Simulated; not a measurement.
# Run report: TiN₂H₆O₂, molecular dynamics (part 1 of 3)

System: TiN₂H₆O₂.
Method: RKS PBE/def2-SVP.

One setting was made poor on purpose. It belongs to a series of runs on one base structure; here: dynamics from the start. Figures and captions count atoms from 1; the log counts them from 0 in places.

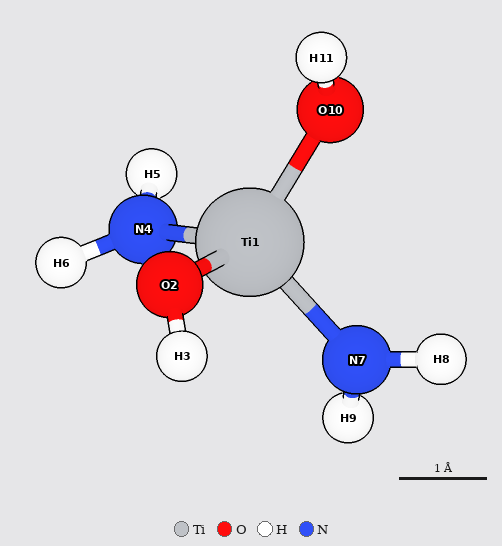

**Figure 1.** The structure as given in the input (ball-and-stick view, seen at a tilt; atoms are numbered from 1 in the order of the input). Sticks mark near contacts. Bond lengths as drawn: H–N 1.02 to 1.03 Å, H–O 0.97 Å, N–Ti 1.89 to 1.90 Å and O–Ti 1.81 to 1.82 Å.

### Input file
```yaml
crystal:
  periodic: [false, false, false]
  atoms:
    - { symbol: Ti, position_ang: [-0.061093, -0.058219, 0.000235] }
    - { symbol: O, position_ang: [-0.06032, -0.080908, 1.815066] }
    - { symbol: H, position_ang: [-0.479759, 0.594802, 2.375143] }
    - { symbol: "N", position_ang: [1.738789, 0.059079, -0.571658] }
    - { symbol: H, position_ang: [2.102788, -0.330794, -1.448045] }
    - { symbol: H, position_ang: [2.520871, 0.326642, 0.03604] }
    - { symbol: "N", position_ang: [-0.959278, 1.492846, -0.616487] }
    - { symbol: H, position_ang: [-1.958837, 1.498391, -0.851036] }
    - { symbol: H, position_ang: [-0.513233, 2.331501, -1.000569] }
    - { symbol: O, position_ang: [-0.908144, -1.507038, -0.693997] }
    - { symbol: H, position_ang: [-1.177883, -2.298302, -0.196092] }
basis:
  gaussian: { orbitals: def2-SVP }
hamiltonian:
  xc: pbe
md:
  timestep: 2.0
  n_steps: 40
  ensemble: nvt_nose_hoover
  temperature: 400.0
  initial_velocities: maxwell_boltzmann
  seed: 245458
```

Command:
```bash
dft run input.yaml --threads 4 --pin off --max-ram 5120MiB --backend cpu --events-out ev --progress --plain --runs-dir out
```

### Output
```
Engine: dft, aarch64-unknown-linux-gnu
Functional definition: PBE
  parameter kappa = 0.804
  parameter beta = 0.06672455060314922
  exchange = pbe_x(kappa = kappa, mu = beta*pi^2/3)
  correlation = pbe_c(beta = beta)
1358 factors; their error is unknown
mean field evaluation 1: about -30242.2304 eV, gradient 1.2e2 eV
mean field evaluation 2: about -29788.5946 eV, gradient 4.5e2 eV
mean field evaluation 4: about -30247.7707 eV, gradient 1.1e2 eV
mean field evaluation 8: about -30269.7473 eV, gradient 2.0e0 eV
mean field evaluation 16: about -30269.7092 eV, gradient 1.7e-2 eV
mean field -30269.70924925 eV, -1112.3912973642 hartree, gradient 6.5e-5 eV, S^2 0.000000; 0 other end points of the search recorded, 0 dependent functions left out
the calculation of the forces begins
reference -30269.70934940 eV, -1112.3913010446 hartree; 29, 29 occupied and 88, 88 virtual orbitals, 1358 factors
md step     0: t =     0.00 fs  T =   400.0 K  F+E_penalty+E_count = -30269.70924925 eV  E_kin = 0.465336 eV  conserved = -30269.24391326 eV  (31 SCF iters)
these checks for a lower state are left out or cut short: starts, cluster_reference, orbital_swaps, neighbouring_geometries, increment
1358 factors; their error is unknown
mean field -30269.64013316 eV, -1112.3887573945 hartree, gradient 1.0e-5 eV, S^2 0.000000; 0 other end points of the search recorded, 0 dependent functions left out
[... from here on the field's lines of each further geometry are left out, up to the last ...]
md step     1: t =     2.00 fs  T =   356.3 K  F+E_penalty+E_count = -30269.64013316 eV  E_kin = 0.414473 eV  conserved = -30269.22566499 eV  (32 SCF iters)
md step     2: t =     4.00 fs  T =   315.7 K  F+E_penalty+E_count = -30269.60651147 eV  E_kin = 0.367238 eV  conserved = -30269.23931551 eV  (31 SCF iters)
md step     3: t =     6.00 fs  T =   249.9 K  F+E_penalty+E_count = -30269.51524726 eV  E_kin = 0.290691 eV  conserved = -30269.22468548 eV  (31 SCF iters)
md step     4: t =     8.00 fs  T =   240.6 K  F+E_penalty+E_count = -30269.51458259 eV  E_kin = 0.279945 eV  conserved = -30269.23492575 eV  (31 SCF iters)
md step     5: t =    10.00 fs  T =   236.9 K  F+E_penalty+E_count = -30269.50276752 eV  E_kin = 0.275550 eV  conserved = -30269.22774943 eV  (32 SCF iters)
md step     6: t =    12.00 fs  T =   235.0 K  F+E_penalty+E_count = -30269.51187311 eV  E_kin = 0.273423 eV  conserved = -30269.23931316 eV  (32 SCF iters)
md step     7: t =    14.00 fs  T =   194.1 K  F+E_penalty+E_count = -30269.45564008 eV  E_kin = 0.225791 eV  conserved = -30269.23109607 eV  (32 SCF iters)
md step     8: t =    16.00 fs  T =   160.8 K  F+E_penalty+E_count = -30269.41555608 eV  E_kin = 0.187022 eV  conserved = -30269.23018434 eV  (32 SCF iters)
md step     9: t =    18.00 fs  T =   155.1 K  F+E_penalty+E_count = -30269.40983508 eV  E_kin = 0.180479 eV  conserved = -30269.23145537 eV  (31 SCF iters)
md step    10: t =    20.00 fs  T =   183.5 K  F+E_penalty+E_count = -30269.44106928 eV  E_kin = 0.213513 eV  conserved = -30269.23023449 eV  (32 SCF iters)
md step    11: t =    22.00 fs  T =   230.0 K  F+E_penalty+E_count = -30269.50250605 eV  E_kin = 0.267581 eV  conserved = -30269.23841816 eV  (32 SCF iters)
md step    12: t =    24.00 fs  T =   228.6 K  F+E_penalty+E_count = -30269.49177511 eV  E_kin = 0.265955 eV  conserved = -30269.23031057 eV  (32 SCF iters)
md step    13: t =    26.00 fs  T =   221.2 K  F+E_penalty+E_count = -30269.49173213 eV  E_kin = 0.257313 eV  conserved = -30269.23998214 eV  (32 SCF iters)
md step    14: t =    28.00 fs  T =   176.9 K  F+E_penalty+E_count = -30269.42172165 eV  E_kin = 0.205825 eV  conserved = -30269.22249741 eV  (33 SCF iters)
md step    15: t =    30.00 fs  T =   176.4 K  F+E_penalty+E_count = -30269.43219828 eV  E_kin = 0.205169 eV  conserved = -30269.23464698 eV  (32 SCF iters)
md step    16: t =    32.00 fs  T =   182.6 K  F+E_penalty+E_count = -30269.43031800 eV  E_kin = 0.212371 eV  conserved = -30269.22669798 eV  (34 SCF iters)
md step    17: t =    34.00 fs  T =   215.2 K  F+E_penalty+E_count = -30269.47901940 eV  E_kin = 0.250370 eV  conserved = -30269.23876304 eV  (32 SCF iters)
md step    18: t =    36.00 fs  T =   198.2 K  F+E_penalty+E_count = -30269.44808896 eV  E_kin = 0.230571 eV  conserved = -30269.22914575 eV  (34 SCF iters)
md step    19: t =    38.00 fs  T =   171.6 K  F+E_penalty+E_count = -30269.42215542 eV  E_kin = 0.199604 eV  conserved = -30269.23562878 eV  (26 SCF iters)
md step    20: t =    40.00 fs  T =   130.8 K  F+E_penalty+E_count = -30269.36638288 eV  E_kin = 0.152120 eV  conserved = -30269.22861236 eV  (33 SCF iters)
md step    21: t =    42.00 fs  T =   125.3 K  F+E_penalty+E_count = -30269.35701311 eV  E_kin = 0.145734 eV  conserved = -30269.22679466 eV  (33 SCF iters)
md step    22: t =    44.00 fs  T =   162.4 K  F+E_penalty+E_count = -30269.40816054 eV  E_kin = 0.188950 eV  conserved = -30269.23613641 eV  (33 SCF iters)
md step    23: t =    46.00 fs  T =   177.7 K  F+E_penalty+E_count = -30269.41917194 eV  E_kin = 0.206740 eV  conserved = -30269.23113074 eV  (33 SCF iters)
md step    24: t =    48.00 fs  T =   167.4 K  F+E_penalty+E_count = -30269.41125332 eV  E_kin = 0.194795 eV  conserved = -30269.23705497 eV  (33 SCF iters)
md step    25: t =    50.00 fs  T =   118.8 K  F+E_penalty+E_count = -30269.34094916 eV  E_kin = 0.138250 eV  conserved = -30269.22495689 eV  (33 SCF iters)
md step    26: t =    52.00 fs  T =   109.0 K  F+E_penalty+E_count = -30269.33833236 eV  E_kin = 0.126808 eV  conserved = -30269.23518637 eV  (33 SCF iters)
md step    27: t =    54.00 fs  T =   103.8 K  F+E_penalty+E_count = -30269.31744820 eV  E_kin = 0.120734 eV  conserved = -30269.22176829 eV  (33 SCF iters)
md step    28: t =    56.00 fs  T =   142.9 K  F+E_penalty+E_count = -30269.37830383 eV  E_kin = 0.166251 eV  conserved = -30269.23881471 eV  (33 SCF iters)
md step    29: t =    58.00 fs  T =   139.3 K  F+E_penalty+E_count = -30269.36306799 eV  E_kin = 0.162050 eV  conserved = -30269.22982657 eV  (32 SCF iters)
md step    30: t =    60.00 fs  T =   130.8 K  F+E_penalty+E_count = -30269.35409261 eV  E_kin = 0.152176 eV  conserved = -30269.23277361 eV  (31 SCF iters)
md step    31: t =    62.00 fs  T =   108.6 K  F+E_penalty+E_count = -30269.32366795 eV  E_kin = 0.126346 eV  conserved = -30269.23007481 eV  (33 SCF iters)
md step    32: t =    64.00 fs  T =   108.1 K  F+E_penalty+E_count = -30269.31725577 eV  E_kin = 0.125715 eV  conserved = -30269.22608802 eV  (32 SCF iters)
md step    33: t =    66.00 fs  T =   155.4 K  F+E_penalty+E_count = -30269.37614965 eV  E_kin = 0.180771 eV  conserved = -30269.23220128 eV  (32 SCF iters)
md step    34: t =    68.00 fs  T =   194.7 K  F+E_penalty+E_count = -30269.41669443 eV  E_kin = 0.226534 eV  conserved = -30269.23010630 eV  (32 SCF iters)
md step    35: t =    70.00 fs  T =   221.3 K  F+E_penalty+E_count = -30269.45161739 eV  E_kin = 0.257416 eV  conserved = -30269.23795393 eV  (32 SCF iters)
md step    36: t =    72.00 fs  T =   200.4 K  F+E_penalty+E_count = -30269.41043697 eV  E_kin = 0.233179 eV  conserved = -30269.22495250 eV  (33 SCF iters)
md step    37: t =    74.00 fs  T =   184.4 K  F+E_penalty+E_count = -30269.39456354 eV  E_kin = 0.214510 eV  conserved = -30269.23142094 eV  (32 SCF iters)
md step    38: t =    76.00 fs  T =   170.3 K  F+E_penalty+E_count = -30269.36867244 eV  E_kin = 0.198134 eV  conserved = -30269.22536425 eV  (33 SCF iters)
md step    39: t =    78.00 fs  T =   196.7 K  F+E_penalty+E_count = -30269.40201681 eV  E_kin = 0.228823 eV  conserved = -30269.23167012 eV  (32 SCF iters)
the calculation of the forces begins
reference -30269.41445533 eV, -1112.3804638875 hartree; 29, 29 occupied and 88, 88 virtual orbitals, 1358 factors
1358 factors; their error is unknown
mean field evaluation 352: about -30269.4144 eV, gradient 1.3e-2 eV
mean field -30269.41435541 eV, -1112.3804602154 hartree, gradient 2.5e-5 eV, S^2 0.000000; 1 other end points of the search recorded, 0 dependent functions left out
the calculation of the forces begins
reference -30269.41445533 eV, -1112.3804638875 hartree; 29, 29 occupied and 88, 88 virtual orbitals, 1358 factors
md step    40: t =    80.00 fs  T =   212.8 K  F+E_penalty+E_count = -30269.41435541 eV  E_kin = 0.247587 eV  conserved = -30269.22938228 eV  (32 SCF iters)
```

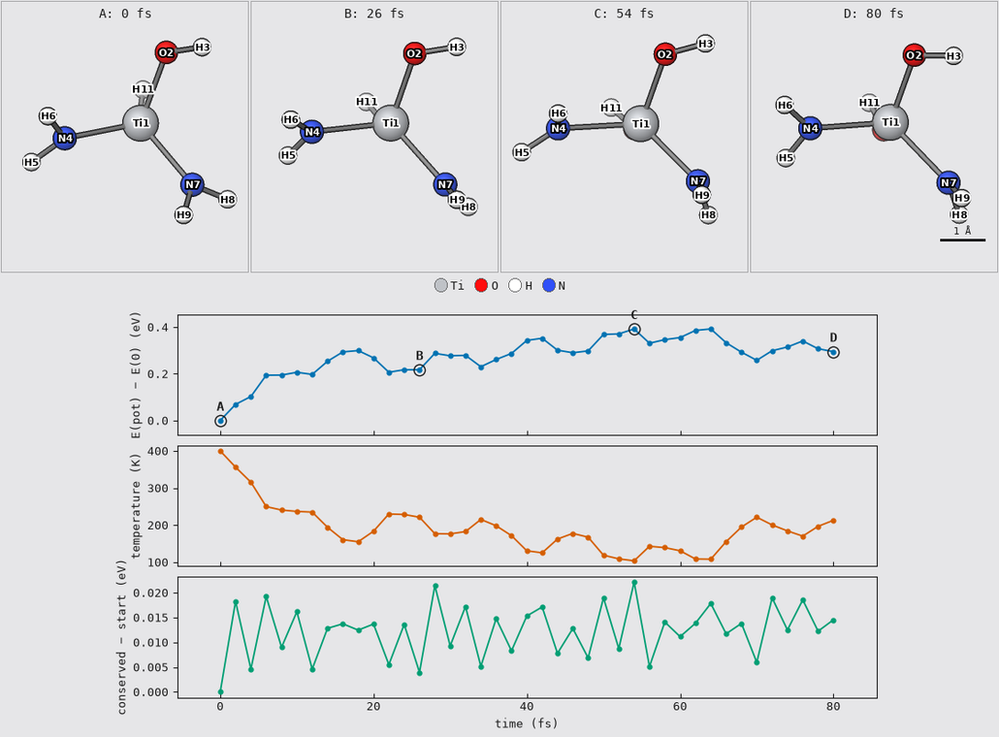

**Figure 2.** Frames of the molecular dynamics (ball-and-stick, seen at a tilt) above the curves, on which the letters mark them. The trajectory kept here has 41 frames over 80 fs. The temperature starts at 400 K, ranges from 104 to 400 K and averages 155 K over the second half. The potential energy ends 0.295 eV above its first value. The conserved quantity stays within 0.022 eV. After an unweighted best fit of the last frame on the first, the root-mean-square displacement is 0.39 Å, and H9 has moved furthest (0.77 Å).

```
Total energy: -30269.41445533 eV, -1112.3804638875 hartree
Atom 0 at    -0.072128    -0.044832     0.015295 Å, force    -0.350457     0.130710    -0.949727 eV/Å
Atom 1 at     0.042479     0.076373     1.798478 Å, force    -0.105860    -0.247464     0.327638 eV/Å
Atom 2 at    -0.531390     0.735367     2.223761 Å, force    -0.060423     0.117128     0.182654 eV/Å
Atom 3 at     1.761126    -0.158790    -0.482198 Å, force    -1.530355    -0.212686    -1.366298 eV/Å
Atom 4 at     1.872135    -0.510101    -1.457893 Å, force     0.249511     0.217624     0.621658 eV/Å
Atom 5 at     2.628880    -0.118488     0.005851 Å, force     1.064076     0.156035     0.567983 eV/Å
Atom 6 at    -1.132565     1.503384    -0.539891 Å, force     0.508160    -0.409629     0.257964 eV/Å
Atom 7 at    -1.770357     1.374847    -1.332305 Å, force    -0.116055    -0.050711    -0.062349 eV/Å
Atom 8 at    -0.996894     2.516777    -0.409870 Å, force     0.156634    -0.240717    -0.033920 eV/Å
Atom 9 at    -0.839913    -1.487291    -0.833454 Å, force     0.207406     0.617749     0.404309 eV/Å
Atom 10 at    -0.801401    -2.440636    -0.660011 Å, force    -0.022638    -0.078038     0.050087 eV/Å
Dipole moment:     0.007208     0.034767    -0.025170 e Å
```

### Trajectory as extended XYZ (Å, eV, eV/Å), 40 of the 41 frames kept, from step=0 to step=40
```
11
Properties=species:S:1:pos:R:3:forces:R:3 step=0 time_fs=0.0 energy=-30269.70925 temperature=400.0
Ti   -0.0611   -0.0582    0.0002    0.0036   0.0105   0.0014
O    -0.0603   -0.0809    1.8151   -0.0018  -0.0033  -0.0006
H    -0.4798    0.5948    2.3751    0.0011  -0.0004  -0.0033
N     1.7388    0.0591   -0.5717    0.0132   0.0013   0.0087
H     2.1028   -0.3308   -1.4480   -0.0015   0.0006  -0.0018
H     2.5209    0.3266    0.0360   -0.0076  -0.0022  -0.0060
N    -0.9593    1.4928   -0.6165   -0.0148  -0.0028  -0.0036
H    -1.9588    1.4984   -0.8510    0.0092   0.0029   0.0017
H    -0.5132    2.3315   -1.0006    0.0017  -0.0033   0.0016
O    -0.9081   -1.5070   -0.6940   -0.0035  -0.0044   0.0035
H    -1.1779   -2.2983   -0.1961    0.0003   0.0010  -0.0017
11
Properties=species:S:1:pos:R:3:forces:R:3 step=1 time_fs=2.0 energy=-30269.64013 temperature=356.3
Ti   -0.0638   -0.0546   -0.0028    0.2207  -0.1244   0.2641
O    -0.0520   -0.0734    1.8130    0.1563  -0.2759  -0.2127
H    -0.5118    0.5740    2.3607   -0.1773   0.2805   0.2434
N     1.7398    0.0500   -0.5590   -1.3561  -0.7373  -1.5587
H     2.0058   -0.3763   -1.4776    0.1383   0.4375   0.8813
H     2.4963    0.3228    0.0239    1.2961   0.2838   0.6012
N    -0.9582    1.4832   -0.6122    0.4401  -0.0801   0.2110
H    -1.9366    1.4440   -0.8609   -0.6807   0.0979  -0.2117
H    -0.5266    2.3459   -0.9367    0.0388   0.2387  -0.1269
O    -0.9034   -1.5005   -0.6950   -0.0778  -0.1430  -0.0926
H    -1.1419   -2.3235   -0.2344    0.0016   0.0222   0.0017
11
Properties=species:S:1:pos:R:3:forces:R:3 step=2 time_fs=4.0 energy=-30269.60651 temperature=315.7
Ti   -0.0663   -0.0511   -0.0057    0.4202  -0.2693   0.5454
O    -0.0433   -0.0665    1.8104   -0.1533   0.0862   0.1614
H    -0.5507    0.5640    2.3557    0.1089  -0.0830  -0.0708
N     1.7371    0.0389   -0.5506   -0.7219  -0.2267  -0.4638
H     1.9141   -0.4050   -1.4735    0.5825   0.3657   0.6430
H     2.5214    0.3298    0.0348    0.3244  -0.1790  -0.3712
N    -0.9559    1.4734   -0.6074   -0.1522   0.3242  -0.0856
H    -1.9404    1.3933   -0.8788   -0.0668   0.2464  -0.0915
H    -0.5384    2.3694   -0.8776   -0.1904  -0.0210  -0.0846
O    -0.8988   -1.4944   -0.6963   -0.1806  -0.3905  -0.1359
H    -1.1059   -2.3478   -0.2726    0.0291   0.1470  -0.0464
11
Properties=species:S:1:pos:R:3:forces:R:3 step=3 time_fs=6.0 energy=-30269.51525 temperature=249.9
Ti   -0.0685   -0.0478   -0.0081    0.5682  -0.4254   0.8073
O    -0.0350   -0.0594    1.8081   -0.3883   0.2835   0.3922
H    -0.5853    0.5508    2.3479    0.3165  -0.2813  -0.2491
N     1.7324    0.0272   -0.5436    0.0483   0.6423   1.2277
H     1.8447   -0.4197   -1.4447    0.9474  -0.1391  -0.4443
H     2.5589    0.3300    0.0315   -0.6793  -0.5677  -1.1002
N    -0.9540    1.4645   -0.6028   -0.8510   0.7342  -0.4198
H    -1.9467    1.3521   -0.9002    0.6111   0.3974   0.1034
H    -0.5576    2.3921   -0.8218   -0.3614  -0.3017  -0.0642
O    -0.8946   -1.4892   -0.6978   -0.2271  -0.4621  -0.2345
H    -1.0687   -2.3664   -0.3126    0.0156   0.1200  -0.0186
```

Cost: the PBE/def2-SVP dynamics run behind this (11 atoms in its input) took 57 s of wall time on 4 threads of Arm Neoverse V2, with a peak memory of 0.18 GiB. The host was shared with other jobs. The program was a development build.
